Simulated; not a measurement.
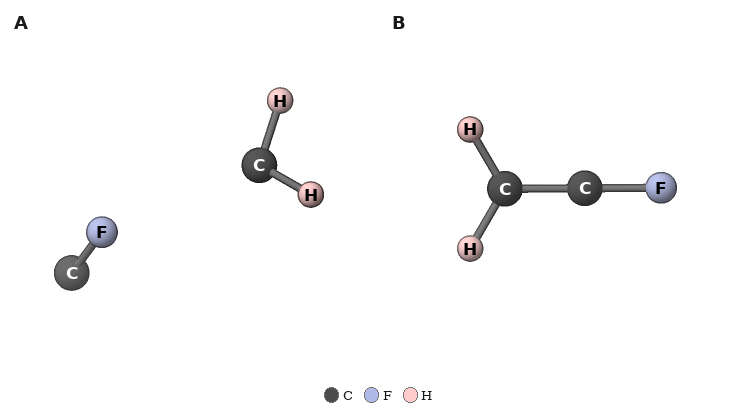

2 stationary structures of one formula. State: charge +1, singlet. Geometries: PBE0-D4/def2-TZVP. Electronic energies: RHF-CCSD(T) (frozen core)/def2-TZVPP, without zero-point energy. No frequency run is at hand to confirm each as a minimum.

Question: Rank them by energy, lowest first.

Answer: B is lowest (C2v); A lies 127.1 kcal/mol above it (Cs).

Give E(B) − E(A) in kcal/mol at these levels too: PBE0-D4/def2-TZVPP; RHF-CCSD(T) (frozen core)/def2-TZVPP; PBE0-D4/def2-TZVP; B3LYP-D4/def2-TZVPP; ωB97M-V/def2-TZVPP; PBE-D4/def2-TZVPP; r2SCAN-D4/def2-TZVPP.

```csv
level,E(B) − E(A) (kcal/mol)
PBE0-D4/def2-TZVPP,−142.7
RHF-CCSD(T) (frozen core)/def2-TZVPP,−127.1
PBE0-D4/def2-TZVP,−142.7
B3LYP-D4/def2-TZVPP,−134.6
ωB97M-V/def2-TZVPP,−133.1
PBE-D4/def2-TZVPP,−140.4
r2SCAN-D4/def2-TZVPP,−141.4
```

Timing: 14 timed runs behind this (inputs of 5 atoms) took 0.65 to 8.5 s of wall time each (median 2 s), on 2 threads of Arm Neoverse V1. The hosts were shared, and the program was a development build.
